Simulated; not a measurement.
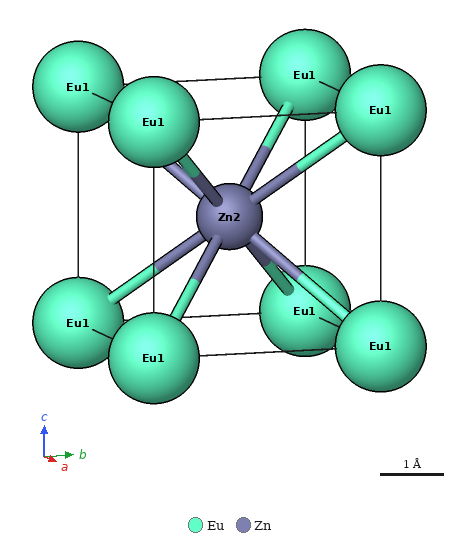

Figure 1. The structure (ball-and-stick view of the cell of the calculation, seen slightly off an axis; atoms are numbered from 1 in the order of the input). An atom can appear more than once, as a periodic image. Near neighbours in the periodic cell (some may lie outside the picture): Eu has 8 Zn at 3.30 Å; Zn has 8 Eu at 3.30 Å.

## Single-point calculation of EuZn

The run: single-point calculation of EuZn (Pm-3m, 2 atoms in the cell). Method and program: DFT PBE+U, scalar-relativistic, plane waves, PAW, Ueff = 4 eV on Eu f, spin-polarised.

It belongs to a series of runs on one base structure; here: coarse mesh, to find the state of the open shells. Figures and captions count atoms from 1; the log counts them from 0 in places.

The program's output:
```
Eu: projections on atomic orbitals take those of the free atom [Kr 4d10] 4f7 5s2 5p6 5d0 6s2, of charge +0.00 (hamiltonian.pseudopotentials.projection_atoms); the dataset's partial waves leave at most 1.0e-3 of an orbital's norm unspanned inside its sphere
Zn: projections on atomic orbitals take those of the free atom [Ar] 3d10 4s2, of charge +0.00 (hamiltonian.pseudopotentials.projection_atoms); the dataset's partial waves leave at most 6.8e-7 of an orbital's norm unspanned inside its sphere
Engine: dft, aarch64-unknown-linux-gnu
Pseudopotentials: kind: paw
Pseudopotential: Eu, paw, valence charge 17, recommended cutoff 420 eV (normal), Eu.paw
Pseudopotential: Zn, paw, valence charge 12, recommended cutoff 420 eV (normal), Zn.paw
Functional definition: PBE
  parameter kappa = 0.804
  parameter beta = 0.06672455060314922
  exchange = pbe_x(kappa = kappa, mu = beta*pi^2/3)
  correlation = pbe_c(beta = beta)
Crystal: 2 atoms, lattice volume = 55.219 Å³
Basis set: ecut = 420 eV, 1045 PW (Γ), exchange–correlation on 54×54×54 points (8 copies of the dense FFT grid, shifted against one another)
Bands: 25, of which v1, the nominal top of the filled ones, is band 15 counted from 1 (14 counted from 0)
Symmetry: 48 space group operations
Space group: Pm-3m (ITA 221), of the structure as read, at distance tolerance 3.8e-5 Å
Magnetic group: BNS 221.92 (UNI 1594), of the structure as read, at distance tolerance 3.8e-5 Å
k-points: 10 of 64
Non-local potential: Eu, projectors of the file, l = 0: 3, l = 1: 2, l = 2: 2, l = 3: 3
Non-local potential: Zn, projectors of the file, l = 0: 2, l = 1: 2, l = 2: 3, l = 3: 1
PAW form: soft (Blöchl's): semilocal exchange-correlation on the pseudo side does not see the compensation charge
PAW one-centre angular grid: Eu, 590 points (default); XC on 64 Gauss nodes
PAW one-centre angular grid: Zn, 590 points (default); XC on 64 Gauss nodes
Initial density: superposition of atomic densities (chi_scale 0.1, normalization cell)
Initial wavefunctions: pseudopotential atomic-orbital guess
Functional: x = pbe(κ = 0.804, μ = 0.2195149727645171), c = pbe(β = 0.06672455060314922)
SCF iter   1: F=—  HF=-12084.523811 eV  |F-HF|=—  |Δ(HF+E_count)|=         —  Δρ=4.78e-2 (↑4.78e-2 ↓3.44e-2)  dr2=1.88e0  dr2_m=4.54e-1  M=7.118 μB ∫|m|=7.119 μB  β_m=0.30  ethr=3.10e-3  ⟨swp⟩=6.0  Hψ=2320  notcnv=0  defer=2
preconditioner: auto → Resta (q_TF=auto, 2.451 Å⁻¹)  ε∞=5.7  [insulator: Δε(μ)=0.206 eV  Ē_g=12.041 eV  σ=0.050 eV  W_gap=0.79  n_scr=18 (ndim 8)  ℏωp=26.0 eV  f_vac=0.000  D(μ)=2.53/eV (n_scr^D=26)  ε∞_Penn≈5.7]
spin=Collinear: Resta preconditioning applied to the charge; magnetization (m = ρ↑ − ρ↓) channel mixes plain (no charge-response kernel on spin).
SCF iter   2: F=—  HF=-12084.877911 eV  |F-HF|=—  |Δ(HF+E_count)|=   3.54e-1  Δρ=2.78e-2 (↑2.78e-2 ↓2.08e-2)  dr2=4.88e-1  dr2_m=2.02e-1  M=7.124 μB ∫|m|=7.125 μB  β_m=0.43  ethr=3.10e-3  ⟨swp⟩=3.2  Hψ=1177  notcnv=0  defer=1
SCF iter   3: F=—  HF=-12085.492878 eV  |F-HF|=—  |Δ(HF+E_count)|=   6.15e-1  Δρ=1.47e-2 (↑1.47e-2 ↓8.50e-3)  dr2=1.73e-1  dr2_m=3.88e-2  M=7.170 μB ∫|m|=7.175 μB  β_m=0.55  ethr=1.68e-3  ⟨swp⟩=3.0  Hψ=1035  notcnv=0
SCF iter   4: F=—  HF=-12085.782797 eV  |F-HF|=—  |Δ(HF+E_count)|=   2.90e-1  Δρ=7.59e-3 (↑7.59e-3 ↓3.40e-3)  dr2=4.09e-2  dr2_m=6.40e-3  M=7.250 μB ∫|m|=7.252 μB  β_m=0.57  ethr=5.96e-4  ⟨swp⟩=2.9  Hψ=1178  notcnv=0
SCF iter   5: F=—  HF=-12085.792090 eV  |F-HF|=—  |Δ(HF+E_count)|=   9.29e-3  Δρ=2.00e-3 (↑2.00e-3 ↓1.67e-3)  dr2=4.65e-3  dr2_m=7.27e-4  M=7.250 μB ∫|m|=7.252 μB  β_m=0.68  ethr=1.41e-4  ⟨swp⟩=2.5  Hψ=1114  notcnv=0
SCF iter   6: F=—  HF=-12085.792577 eV  |F-HF|=—  |Δ(HF+E_count)|=   4.87e-4  Δρ=5.99e-4 (↑5.11e-4 ↓5.99e-4)  dr2=5.02e-4  dr2_m=2.16e-5  M=7.250 μB ∫|m|=7.252 μB  β_m=0.84  ethr=1.60e-5  ⟨swp⟩=2.7  Hψ=951  notcnv=0
SCF iter   7: F=—  HF=-12085.792711 eV  |F-HF|=—  |Δ(HF+E_count)|=   1.34e-4  Δρ=4.28e-4 (↑4.28e-4 ↓1.43e-4)  dr2=1.40e-4  dr2_m=2.23e-5  M=7.250 μB ∫|m|=7.252 μB  β_m=0.89  ethr=1.73e-6  ⟨swp⟩=2.4  Hψ=792  notcnv=0
Initial density: handed on by an earlier stage of this run
iter 1 solved again at ethr=8.50e-7 eV; its pass at ethr=3.45e-6 eV (dr2=2.46e-4 eV) is discarded
SCF iter   1: F=—  HF=-12085.792724 eV  |F-HF|=—  |Δ(HF+E_count)|=         —  Δρ=3.07e-4 (↑3.07e-4 ↓1.43e-4)  dr2=8.56e-5  dr2_m=1.08e-5  M=7.250 μB ∫|m|=7.252 μB  ethr=8.50e-7  ⟨swp⟩=1.8  Hψ=3725  notcnv=0
iteration 1: the SCF starts in the orbital order of the open f shells that the search before it chose, by its bands or by converging an SCF in each of two, with that order's moments; no other order was found more than 0.2 meV higher (one found slightly lower counts as degenerate)
preconditioner: auto → Resta (q_TF=auto, 2.451 Å⁻¹)  ε∞=5.2  [insulator: Δε(μ)=0.159 eV  Ē_g=12.745 eV  σ=0.050 eV  W_gap=0.77  n_scr=18 (ndim 8)  ℏωp=26.0 eV  f_vac=0.000  D(μ)=2.37/eV (n_scr^D=18)  ε∞_Penn≈5.2]
spin=Collinear: Resta preconditioning applied to the charge; magnetization (m = ρ↑ − ρ↓) channel mixes plain (no charge-response kernel on spin).
SCF iter   2: F=—  HF=-12085.792843 eV  |F-HF|=—  |Δ(HF+E_count)|=   1.19e-4  Δρ=6.51e-4 (↑6.51e-4 ↓1.62e-4)  dr2=3.43e-4  dr2_m=4.00e-5  M=7.250 μB ∫|m|=7.252 μB  β_m=0.30  ethr=2.95e-7  ⟨swp⟩=2.2  Hψ=927  notcnv=0
SCF iter   3: F=—  HF=-12085.792749 eV  |F-HF|=—  |Δ(HF+E_count)|=   9.43e-5  Δρ=6.82e-5 (↑6.82e-5 ↓6.24e-5)  dr2=1.85e-5  dr2_m=1.56e-8  M=7.250 μB ∫|m|=7.252 μB  β_m=0.31  ethr=2.95e-7  ⟨swp⟩=2.0  Hψ=921  notcnv=0
SCF iter   4: F=—  HF=-12085.792745 eV  |F-HF|=—  |Δ(HF+E_count)|=   4.00e-6  Δρ=4.31e-5 (↑3.11e-5 ↓4.31e-5)  dr2=5.71e-6  dr2_m=1.42e-7  M=7.250 μB ∫|m|=7.252 μB  β_m=0.59  ethr=6.39e-8  ⟨swp⟩=1.1  Hψ=501  notcnv=0
SCF iter   5: F=—  HF=-12085.792742 eV  |F-HF|=—  |Δ(HF+E_count)|=   2.51e-6  Δρ=2.80e-5 (↑2.80e-5 ↓8.12e-6)  dr2=2.52e-7  dr2_m=1.16e-7  M=7.250 μB ∫|m|=7.252 μB  β_m=0.80  ethr=1.97e-8  ⟨swp⟩=2.5  Hψ=669  notcnv=0
SCF iter   6: F=—  HF=-12085.792742 eV  |F-HF|=—  |Δ(HF+E_count)|=   1.35e-7  Δρ=9.91e-6 (↑9.91e-6 ↓7.19e-6)  dr2=8.31e-8  dr2_m=6.23e-9  M=7.250 μB ∫|m|=7.252 μB  β_m=0.58  ethr=3.45e-10  ⟨swp⟩=5.7  Hψ=2085  notcnv=0
SCF iter   7: F=-12085.792742 eV  HF=-12085.792742 eV  |F-HF|=6.22e-9  |Δ(HF+E_count)|=   4.59e-8  Δρ=2.79e-6 (↑2.79e-6 ↓1.18e-6)  dr2=7.28e-9  dr2_m=1.07e-9  M=7.250 μB ∫|m|=7.252 μB  ethr=2.87e-10  ⟨swp⟩=4.5  Hψ=1560  notcnv=0
SCF 1 converged in 7 iterations: F = -12085.792742 eV  dr2 = 7.28e-9
  greatest PAW one-centre occupation: 1.001 electrons in one spin orbital (limit 2), on the Eu atom at site 0 (counted from 0), in its partial waves of l = 0
SCF converged after 14 iterations (7 of them in the search for the orbital order of the open f shells)
Magnetization: 7.2500 μB (18.1250 up, 10.8750 down)
Absolute magnetization: 7.2535 μB (∫|ρ↑−ρ↓|, with the PAW one-centre terms)
Spin contamination: 0.0083 ħ² per cell (⟨S²⟩ above its minimum at these occupations)
Per-site moments (μB) at R_I (Å): [(6.952669403719095, 1.360351964287025), (0.05149554679526701, 1.360351964287025)]
Free energy (F): -12085.792742 eV
Harris-Foulkes:  -12085.792742 eV  (|F-HF|=6.22e-9)
Internal energy: -12085.789779 eV  (E = F + TS)
E sigma→0 (E₀):  -12085.791261 eV
Entropy (-TS):   -0.002963 eV (-1.481 meV/atom)
Fermi energy:    9.808917 eV
--- Per-component energies (eV) ---
  E_band       = 2.949875
  E_kinetic    = 481.089165
  E_local      = -3687.827429  (includes V_loc(G=0)·N_el)
  E_nonlocal   = 1087.596487
  E_hartree    = 1502.772830
  E_xc         = -313.765652
  E_vxc        = -253.786303  (∫ρ·V_xc dr)
  E_hubbard    = 0.113987  (on-site DFT+U / exact-exchange correction)
  E_vhub       = -13.688982  (the Hubbard potential's part of the band-sum identity)
  E_paw        = -8214.315043  (= ΣΔE_a)
  E_vpaw       = -615.980537  (= ΣTr[D̂ρ^β])
  E_aug_tail   = -0.000328  (compensation charges beyond the density's cutoff)
  E_ewald      = -2941.453794
  E_smearing   = -0.002963  (= −TS)
  E_closure    = -0.000000  (closes the sum)
  Σ components = -12085.792742   (vs F -12085.792742, Δ=0.00e0)
--- Forces (eV/Å), atoms counted from 1 ---
  atom   1  Eu     0.00000000     0.00000000     0.00000000
  atom   2  Zn     0.00000000     0.00000000     0.00000000
  max |Σ_I F_I| component: 4.27e-30 eV/Å
--- Stress (GPa, compression-positive) ---
       -0.331578      -0.000000       0.000000
       -0.000000      -0.331578       0.000000
        0.000000       0.000000      -0.331578
  P = ⅓ Tr σ = -0.3316 GPa (-3.316 kbar)
--- Band table (eV; the first three rows and the last of 20) ---
  k-point 0 ↑: bands = ["-31.0977", "-9.8161", "-9.8161", "-9.8161", "2.6715", "2.6715", "2.7930", "2.7930", "2.7930", "3.3608", "8.2045", "8.2045", "8.2045", "8.2358", "8.2358", "8.2358", "8.3152", "10.1912", "10.1912", "14.1508", "14.1508", "14.1508", "14.5723", "14.5723", "14.5723"]
  k-point 1 ↑: bands = ["-31.0900", "-9.9883", "-9.8010", "-9.8010", "2.6847", "2.7331", "2.7825", "2.7825", "2.7962", "4.1611", "8.1044", "8.1969", "8.2390", "8.2390", "8.2794", "8.2794", "8.3081", "9.3119", "10.4489", "12.2953", "12.2953", "13.6193", "14.6638", "16.8447", "16.8447"]
  k-point 2 ↑: bands = ["-31.0819", "-10.1534", "-9.7859", "-9.7859", "2.6979", "2.7724", "2.7724", "2.7910", "2.7993", "5.8174", "6.8744", "8.1616", "8.2284", "8.2573", "8.2573", "8.3010", "8.3512", "8.3512", "10.7461", "11.4567", "11.4567", "14.7598", "15.8355", "17.1010", "18.1683"]
  k-point 9 ↓: bands = ["-27.9021", "-7.7364", "-7.7364", "-7.7364", "2.7595", "2.7595", "2.7595", "2.8830", "2.8830", "8.5575", "8.7564", "8.7564", "8.7564", "15.5826", "15.5826", "15.5826", "17.0348", "17.0348", "17.0348", "17.1238", "17.1238", "17.1238", "17.1602", "17.6421", "17.6421"]
Occupation matrices written to [file]
--- Löwdin populations: 2 sites ---
  site symbol       q [e]    m [muB]
     0     Eu     17.7419     7.2623
     1     Zn     11.0579    -0.0231
  spilling = 0.006902 (of n_electrons = 29.000000)
--- Occupation matrices: 1 shell (run DFT+U table (all-electron-ortho-atomic); ε = 2.27e-4) ---
  Eu0 f_4F: site group Oh (m-3m)
  Eu0 f_4F up     Tr n = 6.9506  λ = 0.992 0.992 0.992 0.992 0.995 0.995 0.995  [3× z(x2-y2) 0.33 (T2u 1.00) T2u(1.00) | xyz 1.00 (A2u 1.00) A2u(1.00) | 3× z3 0.33 (T1u 1.00) T1u(1.00)]
  Eu0 f_4F dn     Tr n = 0.0079  λ = 0.001 0.001 0.001 0.001 0.001 0.001 0.002  [3× z3 0.33 (T1u 1.00) T1u(1.00) | 3× z(x2-y2) 0.33 (T2u 1.00) T2u(1.00) | xyz 1.00 (A2u 1.00) A2u(1.00)]
  Tr n, λ and their labels are of the run-group-symmetrised matrices; stabiliser: 48 of 96 elements of G0×{1,Θ} (closed), max defect 4.0e-15 at τ = 4.8e-5
```

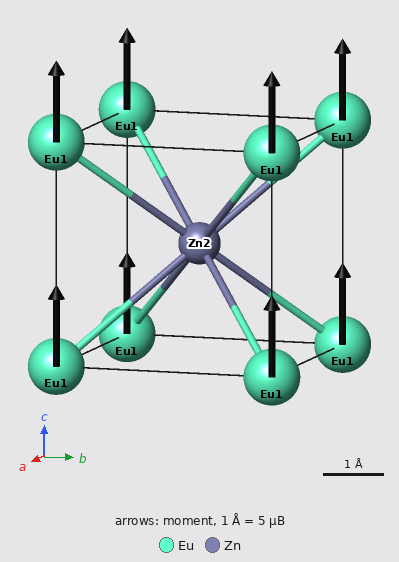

Figure 2. Magnetic moments of the sites as black arrows (ball-and-stick view of the cell of the calculation, seen slightly off an axis; atoms are numbered from 1 in the order of the input); small moments hardly show. The run is collinear, so the axis drawn is arbitrary. Site moments: Eu1 (6.95 μB); Zn2 (0.05 μB). They are counted near the atoms and needn't add up to the moment of the cell.

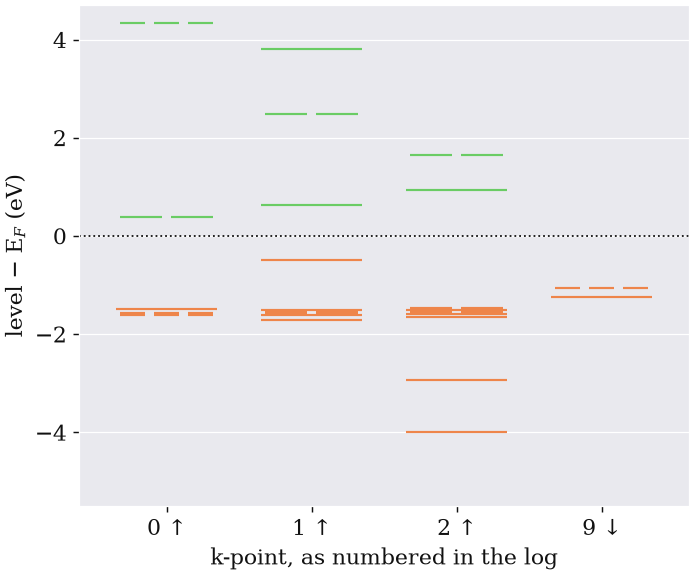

Figure 3. Kohn–Sham levels near the Fermi level (dotted) at the few k-points that the log prints; levels within 0.02 eV of each other stand side by side. The system is metallic on the full mesh.

This output came from the following input.

Input file:
```yaml
crystal:
  lattice:
    - [3.8079979286, 0.0, 0.0]
    - [0.0, 3.8079979286, 0.0]
    - [0.0, 0.0, 3.8079979286]
  atoms:
    - { symbol: Eu, position: [0.0, 0.0, 0.0], spin: 7.0 }
    - { symbol: Zn, position: [0.5, 0.5, 0.5] }
basis:
  ecutwfc: 420
  ecutrho_ratio: 4
kpoints:
  mp_grid: { grid: [4, 4, 4] }
hamiltonian:
  xc: pbe
  hubbard: { sites: [{ species: Eu, l: f, u_eff: 4.0 }] }
scf:
  occupations: { method: gaussian, width: 0.05 }
output:
  forces: true
  stress: true
  eigenvalues: true
  populations: true
  hubbard: { sites: [{ species: Eu, l: f }] }
magnetization:
  spin_polarized: true
```

Launched with:
```bash
dft run input.yaml --threads 4 --pin off --max-ram 9216MiB --backend cpu --events-out ev --progress --plain --runs-dir out
```

Key numbers:

```tsv
quantity	value
outcome	converged
space group (tolerance 0.01 Å)	Pm-3m (221)
electrons treated	29
free energy	−12085.7927 eV
Fermi energy	9.809 eV
gap on the k-point mesh	none (metallic)
net moment of the cell	7.25 μB
integrated absolute moment	7.25 μB
pressure	−0.33 GPa
largest force (length of the vector)	under 0.001 eV/Å
hardware	4 threads of Arm Neoverse N1, 24 GiB of memory available, shared host
wall time	4.1 s (CPU time 13 s)
peak memory	0.39 GiB
```

Remarks:

DFT+U on an f shell has many self-consistent states, and spin–orbit coupling is left out here.
